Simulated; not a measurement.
# F on Ir(111): change of the work function

Aim: the work function of Ir(111) at several coverages of F (fcc site), and the dipole that each adsorbate carries.

Program: an electronic-structure code. Level of theory: plane-wave DFT, PBE, built-in PAW. Results are calculated unless marked as measured.

### Step 1. Set-up

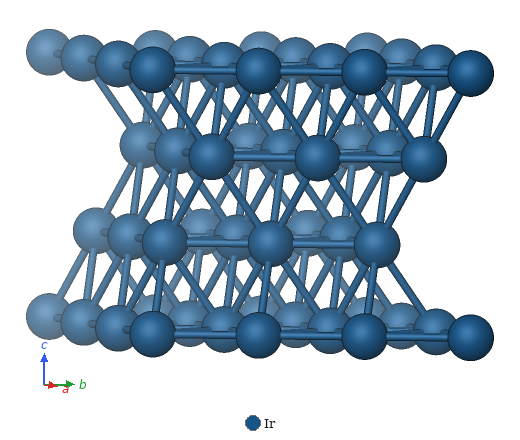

The cell as given, from the side, with the c axis up (iridium blue). 3×3×1 cells are drawn. Some periodic images of atoms are drawn too.

The cell holds 4 atoms: 4 Ir. Cell: a = 2.715 Å, b = 2.715 Å, c = 24.651 Å, α = 90.0°, β = 90.0°, γ = 60.0°. Vacuum lies along c.

As a file:

```cif
data_structure
_symmetry_space_group_name_H-M 'P 1'
_symmetry_Int_Tables_number 1
_cell_length_a 2.7153
_cell_length_b 2.7153
_cell_length_c 24.6511
_cell_angle_alpha 90.000
_cell_angle_beta 90.000
_cell_angle_gamma 60.000
_cell_volume 157.40
loop_
_atom_site_label
_atom_site_type_symbol
_atom_site_fract_x
_atom_site_fract_y
_atom_site_fract_z
_atom_site_occupancy
Ir1 Ir 0.00000 0.00000 0.36510 1
Ir2 Ir 0.33333 0.33333 0.45503 1
Ir3 Ir 0.66667 0.66667 0.54497 1
Ir4 Ir 0.00000 0.00000 0.63490 1
```

### Step 2. The clean slab

The bare slab comes first, as the zero from which every change is counted. The two lowest layers are held at bulk places and the upper ones relax. The dipole correction removes the false field that a one-sided slab makes across the periodic vacuum, so each face gets a flat vacuum level of its own.

Contents of input.yaml:

```yaml
crystal:
  lattice:
    - [2.7152900398, 0.0, 0.0]
    - [1.3576450199, 2.3515101531, 0.0]
    - [0.0, 0.0, 24.6510751011]
  atoms:
    - { symbol: Ir, position: [0.0, 0.0, 0.3650956383] }
    - { symbol: Ir, position: [0.3333333333, 0.3333333333, 0.4550318794] }
    - { symbol: Ir, position: [0.6666666667, 0.6666666667, 0.5449681206] }
    - { symbol: Ir, position: [0.0, 0.0, 0.6349043617] }
kpoints:
  mp_grid: { grid: [12, 12, 1] }
hamiltonian:
  xc: pbe
scf:
  occupations: { method: fermi_dirac, width: 0.1 }
  convergence: { dr2_threshold: 1.0e-08 }
efield:
  axis: 3
  dipole_correction: true
  ramp_position: 0.97
  ramp_width: 0.06
relax:
  f_tol: 0.02
  max_steps: 60
  constraints: [{ sites: [0, 1] }]
output:
  write_potential: true
  write_density: true
  volumetric_format: npy
```

Command:

```console
$ dft run input.yaml --threads 4 --pin off --max-ram 6144MiB --backend cpu --events-out ev --progress --plain --runs-dir out
```

Numbers of over 12 decimals in the logs are rounded to 6 here.

Output:

```text
Engine: dft, x86_64-unknown-linux-gnu
Pseudopotentials: kind: paw
Pseudopotential: Ir, paw, valence charge 17, recommended cutoff 420 eV (normal), Ir.paw
Functional definition: PBE
  parameter kappa = 0.804
  parameter beta = 0.066725
  exchange = pbe_x(kappa = kappa, mu = beta*pi^2/3)
  correlation = pbe_c(beta = beta)
Crystal: 4 atoms, lattice volume = 157.398 Å³
Basis set: ecut = 420 eV, 3101 PW (Γ), exchange–correlation on 40×40×360 points (8 copies of the dense FFT grid, shifted against one another)
Bands: 41, of which v1, the nominal top of the filled ones, is band 34 counted from 1 (33 counted from 0)
Symmetry: 6 space group operations
k-points: 19 of 144 (time reversal used)
Non-local potential: Ir, projectors of the file, l = 0: 3, l = 1: 2, l = 2: 2, l = 3: 1
PAW form: soft (Blöchl's): semilocal exchange-correlation on the pseudo side does not see the compensation charge
PAW one-centre angular grid: Ir, 590 points (default); XC on 64 Gauss nodes
Initial density: superposition of atomic densities (neutral atoms: chi_scale 0, normalization atom), corrected by the library's trained network
Initial wavefunctions: pseudopotential atomic-orbital guess
Functional: x = pbe(κ = 0.804, μ = 0.219515), c = pbe(β = 0.066725)
SCF iter   1: F=—  HF=-47739.534662 eV  |F-HF|=—  |Δ(HF+E_count)|=         —  Δρ=6.19e-3  dr2=3.30e-1  ethr=1.77e-3  p=0.000 e·Å  D=2.60e-13 V/Å  ΔV_dip=-0.00 eV  dr2_dipole=3.63e-7  V_vac-E_F(+/−)=5.19/5.19 eV  ⟨swp⟩=7.8  Hψ=3557  notcnv=0  defer=2
efield: sawtooth ramp at fractional position 0.9700 (set: `efield.ramp_position`, or a place that a band, a saddle search or an elastic batch's reference lends), width 0.0600; the density the first Hamiltonian is built on has a dipole p = 0.000 e·Å; the dipole correction subtracts the counter field D = 2.60e-13 V/Å, which shifts the + side's vacuum level by -0.00 eV against the − side's; the planar-averaged density in the ramp window peaks in size at 1.1e-5 e/Å³
preconditioner: auto → LDOS  [metal: Δε(μ)=0.097 eV  Ē_g=6.266 eV  σ=0.100 eV  W_gap=0.23  n_scr=18 (ndim 8)  ℏωp=17.8 eV  f_vac=0.579  D(μ)=3.93/eV (n_scr^D=16)  β→1.0]
SCF iter   2: F=—  HF=-47739.532900 eV  |F-HF|=—  |Δ(HF+E_count)|=   1.76e-3  Δρ=2.42e-3  dr2=2.91e-2  ethr=4.85e-4  p=-0.000 e·Å  D=-4.09e-5 V/Å  ΔV_dip=0.00 eV  dr2_dipole=6.09e-7  V_vac-E_F(+/−)=5.47/5.47 eV  ⟨swp⟩=1.8  Hψ=981  notcnv=0  defer=3
SCF iter   3: F=—  HF=-47739.530408 eV  |F-HF|=—  |Δ(HF+E_count)|=   2.49e-3  Δρ=5.42e-4  dr2=4.60e-4  ethr=4.28e-5  p=-0.000 e·Å  D=-3.22e-6 V/Å  ΔV_dip=0.00 eV  dr2_dipole=1.63e-8  V_vac-E_F(+/−)=5.48/5.48 eV  ⟨swp⟩=1.8  Hψ=1050  notcnv=0  defer=3
SCF iter   4: F=—  HF=-47739.530405 eV  |F-HF|=—  |Δ(HF+E_count)|=   3.47e-6  Δρ=1.07e-4  dr2=1.71e-5  ethr=6.77e-7  p=-0.000 e·Å  D=-2.53e-6 V/Å  ΔV_dip=0.00 eV  dr2_dipole=6.07e-10  V_vac-E_F(+/−)=5.49/5.48 eV  ⟨swp⟩=2.5  Hψ=1492  notcnv=0  defer=3
SCF iter   5: F=—  HF=-47739.530409 eV  |F-HF|=—  |Δ(HF+E_count)|=   4.46e-6  Δρ=3.97e-5  dr2=2.39e-6  ethr=2.51e-8  p=-0.000 e·Å  D=-6.56e-7 V/Å  ΔV_dip=0.00 eV  dr2_dipole=1.79e-10  V_vac-E_F(+/−)=5.49/5.49 eV  ⟨swp⟩=3.4  Hψ=1846  notcnv=0  defer=3
SCF iter   6: F=—  HF=-47739.530404 eV  |F-HF|=—  |Δ(HF+E_count)|=   5.11e-6  Δρ=1.68e-5  dr2=6.20e-7  ethr=3.51e-9  p=-0.000 e·Å  D=-9.97e-7 V/Å  ΔV_dip=0.00 eV  dr2_dipole=7.97e-11  V_vac-E_F(+/−)=5.49/5.49 eV  ⟨swp⟩=2.4  Hψ=1294  notcnv=0  defer=3
SCF iter   7: F=—  HF=-47739.530405 eV  |F-HF|=—  |Δ(HF+E_count)|=   3.14e-7  Δρ=3.99e-6  dr2=5.24e-8  ethr=9.12e-10  p=-0.000 e·Å  D=-2.22e-7 V/Å  ΔV_dip=0.00 eV  dr2_dipole=1.25e-12  V_vac-E_F(+/−)=5.49/5.49 eV  ⟨swp⟩=2.8  Hψ=1527  notcnv=0  defer=3
SCF iter   8: F=-47739.530405 eV  HF=-47739.530405 eV  |F-HF|=7.64e-9  |Δ(HF+E_count)|=   1.78e-8  Δρ=1.09e-6  dr2=3.19e-9  ethr=1.47e-11  p=-0.000 e·Å  D=-3.81e-8 V/Å  ΔV_dip=0.00 eV  dr2_dipole=9.23e-15  V_vac-E_F(+/−)=5.49/5.49 eV  ⟨swp⟩=11.1  Hψ=5991  notcnv=0
SCF 1 converged in 8 iterations: F = -47739.530405 eV  dr2 = 3.19e-9
  greatest PAW one-centre occupation: 1.000 electrons in one spin orbital (limit 2), on the Ir atom at site 1 (counted from 0), in its partial waves of l = 0
relax step   1: F+E_penalty+E_count = -47739.53040454 eV  Δ(F+E_penalty+E_count) = +0.000e0 eV  max|allowed force component| = 1.352e-1 eV/Å  Δτ_max = 0.0000 Å  (8 SCF iters, accepted)
Initial density: handed on by an earlier stage of this run
Initial wavefunctions: those handed on with the density
iter 1 solved again at ethr=1.27e-4 eV; its pass at ethr=3.10e-3 eV (dr2=8.61e-2 eV) is discarded
SCF iter   1: F=—  HF=-47739.531029 eV  |F-HF|=—  |Δ(HF+E_count)|=         —  Δρ=2.46e-3  dr2=7.87e-2  ethr=1.27e-4  p=-0.000 e·Å  D=-3.37e-7 V/Å  ΔV_dip=0.00 eV  dr2_dipole=3.17e-2  V_vac-E_F(+/−)=5.48/5.48 eV  ⟨swp⟩=1.9  Hψ=2300  notcnv=0  defer=5
efield: sawtooth ramp at fractional position 0.9700 (set: `efield.ramp_position`, or a place that a band, a saddle search or an elastic batch's reference lends), width 0.0600; the density the first Hamiltonian is built on has a dipole p = -0.000 e·Å; the dipole correction subtracts the counter field D = -3.37e-7 V/Å, which shifts the + side's vacuum level by +0.00 eV against the − side's; the planar-averaged density in the ramp window peaks in size at 2.8e-6 e/Å³
preconditioner: auto → LDOS  [metal: Δε(μ)=0.080 eV  Ē_g=6.312 eV  σ=0.100 eV  W_gap=0.19  n_scr=18 (ndim 8)  ℏωp=17.8 eV  f_vac=0.582  D(μ)=3.84/eV (n_scr^D=16)  β→1.0]
SCF iter   2: F=—  HF=-47739.530294 eV  |F-HF|=—  |Δ(HF+E_count)|=   7.34e-4  Δρ=1.06e-3  dr2=4.86e-3  ethr=1.16e-4  p=0.002 e·Å  D=2.34e-3 V/Å  ΔV_dip=-0.06 eV  dr2_dipole=1.15e-3  V_vac-E_F(+/−)=5.44/5.50 eV  ⟨swp⟩=2.0  Hψ=965  notcnv=0  defer=5
SCF iter   3: F=—  HF=-47739.529493 eV  |F-HF|=—  |Δ(HF+E_count)|=   8.01e-4  Δρ=4.91e-4  dr2=1.58e-3  ethr=7.15e-6  p=0.000 e·Å  D=5.10e-4 V/Å  ΔV_dip=-0.01 eV  dr2_dipole=1.15e-5  V_vac-E_F(+/−)=5.48/5.49 eV  ⟨swp⟩=3.0  Hψ=1497  notcnv=0  defer=5
SCF iter   4: F=—  HF=-47739.529185 eV  |F-HF|=—  |Δ(HF+E_count)|=   3.08e-4  Δρ=7.80e-5  dr2=1.08e-5  ethr=2.32e-6  p=0.001 e·Å  D=9.35e-4 V/Å  ΔV_dip=-0.02 eV  dr2_dipole=1.05e-6  V_vac-E_F(+/−)=5.47/5.49 eV  ⟨swp⟩=2.2  Hψ=1153  notcnv=0  defer=5
SCF iter   5: F=—  HF=-47739.529181 eV  |F-HF|=—  |Δ(HF+E_count)|=   4.36e-6  Δρ=3.71e-5  dr2=3.99e-6  ethr=1.59e-8  p=0.001 e·Å  D=8.37e-4 V/Å  ΔV_dip=-0.02 eV  dr2_dipole=1.42e-8  V_vac-E_F(+/−)=5.47/5.50 eV  ⟨swp⟩=2.9  Hψ=1583  notcnv=0  defer=5
SCF iter   6: F=—  HF=-47739.529168 eV  |F-HF|=—  |Δ(HF+E_count)|=   1.25e-5  Δρ=9.87e-6  dr2=2.11e-7  ethr=5.87e-9  p=0.001 e·Å  D=7.52e-4 V/Å  ΔV_dip=-0.02 eV  dr2_dipole=5.91e-9  V_vac-E_F(+/−)=5.48/5.49 eV  ⟨swp⟩=2.2  Hψ=1200  notcnv=0  defer=5
SCF iter   7: F=—  HF=-47739.529168 eV  |F-HF|=—  |Δ(HF+E_count)|=   2.29e-7  Δρ=4.00e-6  dr2=3.19e-8  ethr=3.11e-10  p=0.001 e·Å  D=7.22e-4 V/Å  ΔV_dip=-0.02 eV  dr2_dipole=6.67e-9  V_vac-E_F(+/−)=5.48/5.49 eV  ⟨swp⟩=3.1  Hψ=1431  notcnv=0  defer=5
SCF iter   8: F=-47739.529169 eV  HF=-47739.529169 eV  |F-HF|=8.46e-9  |Δ(HF+E_count)|=   8.40e-8  Δρ=1.08e-6  dr2=2.72e-9  ethr=1.47e-11  p=0.001 e·Å  D=7.05e-4 V/Å  ΔV_dip=-0.02 eV  dr2_dipole=3.09e-10  V_vac-E_F(+/−)=5.48/5.49 eV  ⟨swp⟩=11.2  Hψ=5985  notcnv=0
SCF 2 converged in 8 iterations: F = -47739.529169 eV  dr2 = 2.72e-9
  greatest PAW one-centre occupation: 1.000 electrons in one spin orbital (limit 2), on the Ir atom at site 2 (counted from 0), in its partial waves of l = 0
relax step   2: F+E_penalty+E_count = -47739.52916854 eV  Δ(F+E_penalty+E_count) = +1.236e-3 eV  max|allowed force component| = 2.063e-1 eV/Å  Δτ_max = 0.0402 Å  (8 SCF iters, rejected (line search))
SCF iter   1: F=—  HF=-47739.532182 eV  |F-HF|=—  |Δ(HF+E_count)|=         —  Δρ=1.53e-3  dr2=2.86e-2  ethr=4.36e-4  p=0.001 e·Å  D=7.05e-4 V/Å  ΔV_dip=-0.02 eV  dr2_dipole=1.13e-2  V_vac-E_F(+/−)=5.48/5.50 eV  ⟨swp⟩=2.7  Hψ=1390  notcnv=0  defer=5
efield: sawtooth ramp at fractional position 0.9700 (set: `efield.ramp_position`, or a place that a band, a saddle search or an elastic batch's reference lends), width 0.0600; the density the first Hamiltonian is built on has a dipole p = 0.001 e·Å; the dipole correction subtracts the counter field D = 7.05e-4 V/Å, which shifts the + side's vacuum level by -0.02 eV against the − side's; the planar-averaged density in the ramp window peaks in size at 2.3e-6 e/Å³
preconditioner: auto → LDOS  [metal: Δε(μ)=0.082 eV  Ē_g=6.284 eV  σ=0.100 eV  W_gap=0.20  n_scr=18 (ndim 8)  ℏωp=17.8 eV  f_vac=0.581  D(μ)=3.88/eV (n_scr^D=16)  β→1.0]
SCF iter   2: F=—  HF=-47739.531729 eV  |F-HF|=—  |Δ(HF+E_count)|=   4.53e-4  Δρ=6.52e-4  dr2=1.43e-3  ethr=4.20e-5  p=-0.000 e·Å  D=-4.32e-4 V/Å  ΔV_dip=0.01 eV  dr2_dipole=2.25e-4  V_vac-E_F(+/−)=5.50/5.49 eV  ⟨swp⟩=2.1  Hψ=1154  notcnv=0  defer=5
SCF iter   3: F=—  HF=-47739.531483 eV  |F-HF|=—  |Δ(HF+E_count)|=   2.46e-4  Δρ=3.15e-4  dr2=6.21e-4  ethr=2.10e-6  p=0.000 e·Å  D=4.60e-4 V/Å  ΔV_dip=-0.01 eV  dr2_dipole=3.41e-6  V_vac-E_F(+/−)=5.48/5.49 eV  ⟨swp⟩=2.9  Hψ=1511  notcnv=0  defer=5
SCF iter   4: F=—  HF=-47739.531357 eV  |F-HF|=—  |Δ(HF+E_count)|=   1.26e-4  Δρ=4.39e-5  dr2=3.31e-6  ethr=9.13e-7  p=0.000 e·Å  D=1.92e-4 V/Å  ΔV_dip=-0.00 eV  dr2_dipole=7.78e-8  V_vac-E_F(+/−)=5.49/5.49 eV  ⟨swp⟩=2.1  Hψ=1153  notcnv=0  defer=5
SCF iter   5: F=—  HF=-47739.531341 eV  |F-HF|=—  |Δ(HF+E_count)|=   1.61e-5  Δρ=2.02e-5  dr2=1.03e-6  ethr=4.87e-9  p=0.000 e·Å  D=2.40e-4 V/Å  ΔV_dip=-0.01 eV  dr2_dipole=6.17e-9  V_vac-E_F(+/−)=5.49/5.49 eV  ⟨swp⟩=3.1  Hψ=1636  notcnv=0  defer=5
SCF iter   6: F=—  HF=-47739.531341 eV  |F-HF|=—  |Δ(HF+E_count)|=   3.79e-7  Δρ=8.02e-6  dr2=1.31e-7  ethr=1.52e-9  p=0.000 e·Å  D=2.78e-4 V/Å  ΔV_dip=-0.01 eV  dr2_dipole=2.75e-9  V_vac-E_F(+/−)=5.49/5.49 eV  ⟨swp⟩=2.2  Hψ=1171  notcnv=0  defer=5
SCF iter   7: F=—  HF=-47739.531342 eV  |F-HF|=—  |Δ(HF+E_count)|=   1.54e-7  Δρ=2.33e-6  dr2=1.12e-8  ethr=1.92e-10  p=0.000 e·Å  D=2.91e-4 V/Å  ΔV_dip=-0.01 eV  dr2_dipole=3.51e-9  V_vac-E_F(+/−)=5.49/5.49 eV  ⟨swp⟩=2.3  Hψ=1199  notcnv=0  defer=5
SCF iter   8: F=-47739.531342 eV  HF=-47739.531342 eV  |F-HF|=4.80e-9  |Δ(HF+E_count)|=   3.00e-8  Δρ=5.88e-7  dr2=7.04e-10  ethr=1.47e-11  p=0.000 e·Å  D=2.99e-4 V/Å  ΔV_dip=-0.01 eV  dr2_dipole=3.52e-11  V_vac-E_F(+/−)=5.49/5.49 eV  ⟨swp⟩=10.5  Hψ=5642  notcnv=0
SCF 3 converged in 8 iterations: F = -47739.531342 eV  dr2 = 7.04e-10
relax step   3: F+E_penalty+E_count = -47739.53134163 eV  Δ(F+E_penalty+E_count) = -9.371e-4 eV  max|allowed force component| = 2.789e-3 eV/Å  Δτ_max = 0.0158 Å  (8 SCF iters, accepted)
NSCF: frozen V_eff on 19 k-points
the band table was solved once a step of the walk had ended and its energy, with any forces and stress, was formed, with the checks that follow a solve (3881 applications of the Hamiltonian). They found nothing against the state; the energy, forces and stress were not computed again (output.eigenvalues in the input reference)
WARN: The output density's exchange-correlation potential varies sharply where the density is thin. Do not read a vacuum level from v_tot or v_xc, or from such a field of the output density. On a cell that repeats whose density bears no net charge and no dipole along the vacuum's axis use v_es (v_loc + v_h of the components); under efield.dipole_correction with no amplitude use v_es + v_field, which holds any externa [...]
SCF converged after 8 iterations
Free energy (F): -47739.531342 eV
Harris-Foulkes:  -47739.531342 eV  (|F-HF|=4.80e-9)
Internal energy: -47739.398849 eV  (E = F + TS)
E sigma→0 (E₀):  -47739.465095 eV
Entropy (-TS):   -0.132493 eV (-33.123 meV/atom)
Fermi energy:    5.735751 eV
Dipole field:    D = 0.000308 V/Å  (p = 0.000268 e·Å, saw-weighted, corrected)
Work function:   Φ+ = 5.4864 eV   Φ− = 5.4940 eV
Levels:          The Fermi level and band energies are counted from a zero that moves with the ramp; work functions are not
--- Per-component energies (eV) ---
  E_band       = -1671.576540
  E_kinetic    = 2486.113091
  E_local      = -117421.112783  (includes V_loc(G=0)·N_el)
  E_nonlocal   = 291.629511
  E_hartree    = 57547.560044
  E_xc         = -1068.589999
  E_vxc        = -1195.849487  (∫ρ·V_xc dr)
  E_paw        = -36893.549535  (= ΣΔE_a)
  E_vpaw       = -927.471881  (= ΣTr[D̂ρ^β])
  E_aug_tail   = 0.000219  (compensation charges beyond the density's cutoff)
  E_efield     = 0.000000  (sawtooth field / dipole correction)
  E_vefield    = 0.000096  (∫n·V_field dr)
  E_ewald      = 47318.550604
  E_smearing   = -0.132493  (= −TS)
  E_closure    = -0.000000  (closes the sum)
  Σ components = -47739.531342   (vs F -47739.531342, Δ=0.00e0)
--- Forces (eV/Å), atoms counted from 1 ---
  atom   1  Ir     0.00000000    -0.00000000     0.12831676
  atom   2  Ir     0.00000000    -0.00000000    -0.13090787
  atom   3  Ir     0.00000000     0.00000000    -0.00020095
  atom   4  Ir     0.00000000     0.00000000     0.00278891
  max |Σ_I F_I| component: 3.15e-6 eV/Å
--- Band table (eV; the first three rows and the last of 19) ---
  k-point 0: bands = [... 30 lower, 2.8245, 4.5654, 4.5654, 4.9154, 4.9154, 5.0203, 5.8533, 5.8533, ... 3 higher]
  k-point 1: bands = [... 30 lower, 3.0292, 4.3234, 4.3914, 4.3950, 4.8764, 4.9658, 5.3069, 5.8533, ... 3 higher]
  k-point 2: bands = [... 30 lower, 3.6025, 3.6292, 3.8672, 4.2957, 4.5009, 4.9807, 5.8191, 5.8473, ... 3 higher]
  k-point 18: bands = [... 30 lower, 4.4076, 4.4245, 5.5716, 6.0441, 6.1830, 6.1849, 11.3203, 11.4245, ... 3 higher]
--- Relaxed structure (3 steps of the walk, 2 accepted, 0 SCFs on fresh bases) ---
  F+E_penalty+E_count = -47739.53134163 eV   max|allowed force component| = 2.789e-3 eV/Å
  atoms:
    - { symbol: Ir, position: [0.0, 0.0, 0.365096] }
    - { symbol: Ir, position: [0.333333, 0.333333, 0.4550318794] }
    - { symbol: Ir, position: [0.666667, 0.666667, 0.544863] }
    - { symbol: Ir, position: [-7.456009803012658e-19, 0, 0.634264] }
```

Wall time 5.3 s (4 threads of Intel Xeon 6975P-C (Granite Rapids), shared host); peak memory 0.55 GiB.

Step by step:

```csv
step,energy less that of the first step (eV),largest force component (eV/Å)
1,0.0000,0.1352
2,0.0012,0.2063
3,-0.0009,0.0028
```

Relaxation step 2 was tried and not accepted.

Forces are held to the 6 operations that the run works with; a distortion that breaks them can't arise in this run.

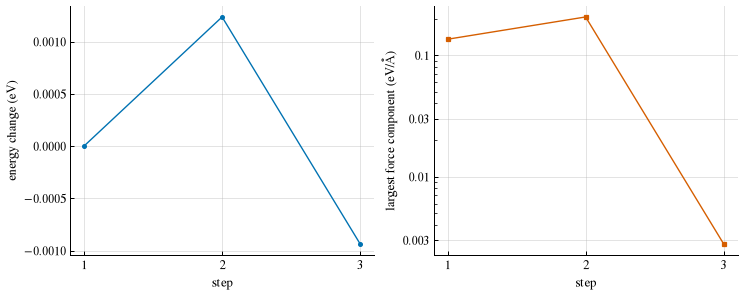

Energy and largest force along the relaxation.

The atoms that moved most (Å):

```csv
atom,dx,dy,dz,length
Ir4,0.000,0.000,-0.016,0.016
```

Final coordinates:

```xyz
4
Lattice="2.7153 0.0000 0.0000 1.3576 2.3515 0.0000 0.0000 0.0000 24.6511" Properties=species:S:1:pos:R:3
Ir    0.0000    0.0000    9.0000
Ir    1.3576    0.7838   11.2170
Ir    2.7153    1.5677   13.4315
Ir    0.0000    0.0000   15.6353
```

Numbers from this step:

```yaml
energy_at_zero_smearing: -47739.4651 eV
work_function_upper_face: 5.486 eV
dipole_along_the_normal: 2.68e-4 e·Å
```

Running mean over 2.217 Å of the planar mean; the ramp of the sawtooth is left out. The electron's electrostatic potential energy less the Fermi level by z:

```
z (Å)  electron's electrostatic potential energy less the Fermi level (eV)
    4                                                                 5.49
    5                                                                 5.49
    6                                                                 5.42
    7                                                                 4.28
    8                                                                -5.49
    9                                                                -12.7
   10                                                                -13.3
   11                                                                -13.5
   12                                                                -13.6
   13                                                                -13.6
   14                                                                -13.6
   15                                                                -13.3
   16                                                                -11.7
   17                                                               -0.753
   18                                                                 5.04
   19                                                                 5.46
   20                                                                 5.48
   21                                                                 5.49
```

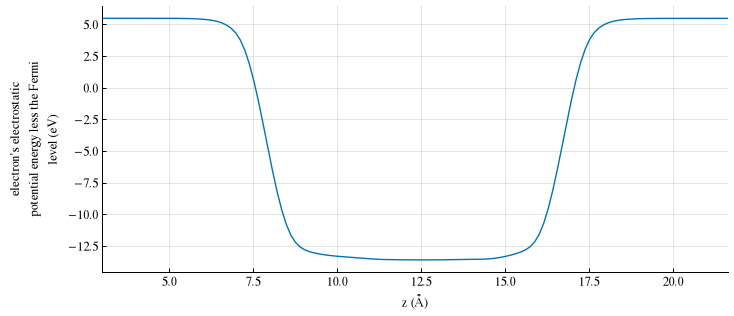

Electron's electrostatic potential energy less the Fermi level, plotted against z.

The relaxation took 3 steps and lowered the energy by 9.4e-4 eV; the largest force on the free atoms ends at 0.0028 eV/Å.

The work function of the upper face is 5.49 eV.

[end of part 1 of 3]

[Logs are printed without paths, hosts, clocks, repeated set-up lines and the standing remarks that a program may print on its own settings, such as how far it seeks lower states.]

[Hosts, paths, dates, database ids (printed as entryN), source tags and the programs' standing remarks are cut or masked in the printed files.]

[Maps of the electrostatic potential energy from the program leave out the sawtooth potential of an applied field or a dipole correction, so their vacuum need not be flat; planar profiles and work functions include it.]
